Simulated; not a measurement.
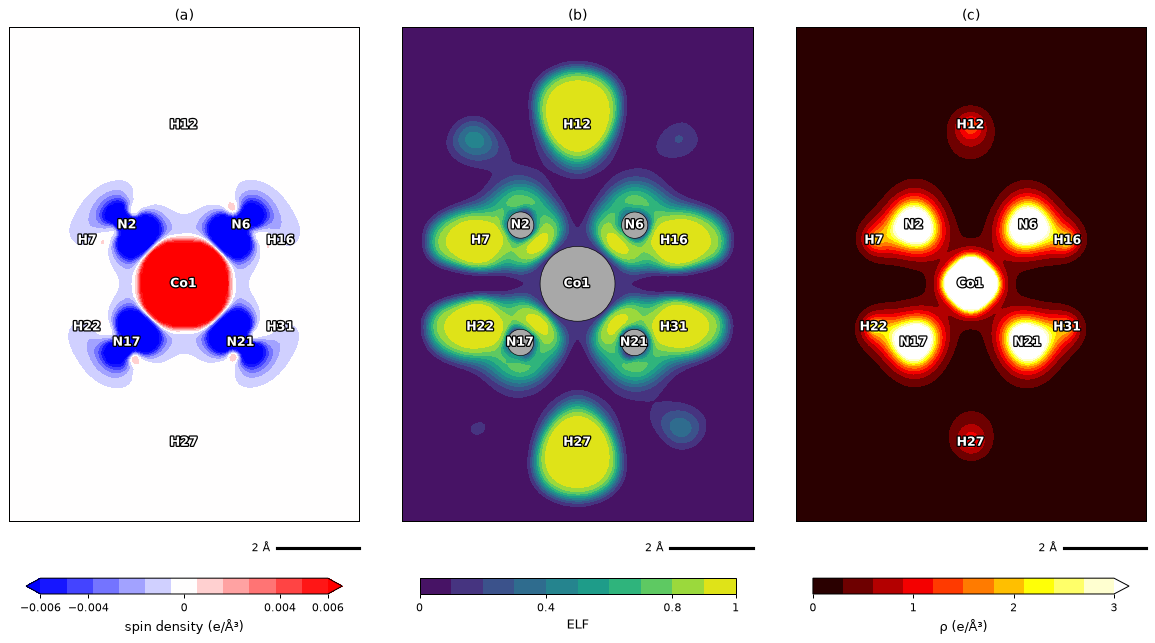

Figure. C6H20CoN4 (charge +2, doublet). (a) spin density; (b) electron localisation function; (c) total electron density on the plane of atoms Co1, N17 and H22. Grey discs cover the atomic cores in the ELF map.

Geometry: PBE-D4/def2-SVP.

Level of theory: UKS PBE0-D4/def2-TZVP.

```xyz
31

Co    0.0012    0.0085   -0.0061
N     0.4662    0.8548    1.7253
C     1.8220    1.5033    1.7088
C     2.9370    0.4761    1.5628
C     2.8800   -0.3518    0.2855
N     1.6046   -1.1411    0.1911
H    -0.2194    1.5691    2.0227
H     0.4483    0.1732    2.5063
H     1.8323    2.2305    0.8691
H     1.9617    2.0865    2.6426
H     3.9083    1.0107    1.5872
H     2.9556   -0.1953    2.4516
H     3.7459   -1.0447    0.2426
H     2.9381    0.2951   -0.6156
H     1.5431   -1.7482    1.0291
H     1.7120   -1.8198   -0.5809
N    -1.6108    1.1468   -0.1968
C    -2.8779    0.3426   -0.2779
C    -2.9387   -0.4880   -1.5535
C    -1.8134   -1.5027   -1.7101
N    -0.4654   -0.8388   -1.7364
H    -1.7189    1.8274    0.5737
H    -1.5623    1.7515   -1.0375
H    -2.9199   -0.3033    0.6250
H    -3.7517    1.0251   -0.2271
H    -3.9038   -1.0345   -1.5666
H    -2.9749    0.1818   -2.4432
H    -1.9552   -2.0863   -2.6434
H    -1.8091   -2.2311   -0.8713
H    -0.4618   -0.1545   -2.5152
H     0.2269   -1.5432   -2.0417
```

What do the fields say about this system?

Answer. The section cuts through Co, N and H sites. Co–N (1.98 Å): ρ at the midpoint is about 0.62 e/Å³; the ELF peaks at about 0.95 in the valence shell of N, 0.6 Å from its nucleus, and is about 0.30 at the midpoint. N–H (1.03 Å): the density is about 2.8 e/Å³ at the midpoint; the ELF climbs to about 1 towards the hydrogen, as it does in any bond to H: an ordinary covalent bond to hydrogen. The unpaired spin (1 electron) lies mostly on Co1 (about 1.0), in electrons by Hirshfeld's partition.

Cost: the PBE0-D4/def2-TZVP single point behind this (31 atoms in its input) took 13 s (wall time) on one NVIDIA H100 GPU, with 2 threads of AMD EPYC 7R13. Command: `dft run in.yaml --threads 2 --pin off --events-out ev --progress --plain --max-ram 32768MiB --backend cuda --devices 0, --max-vram 18GiB`. The host and GPU were shared with other jobs. The program was a development build.
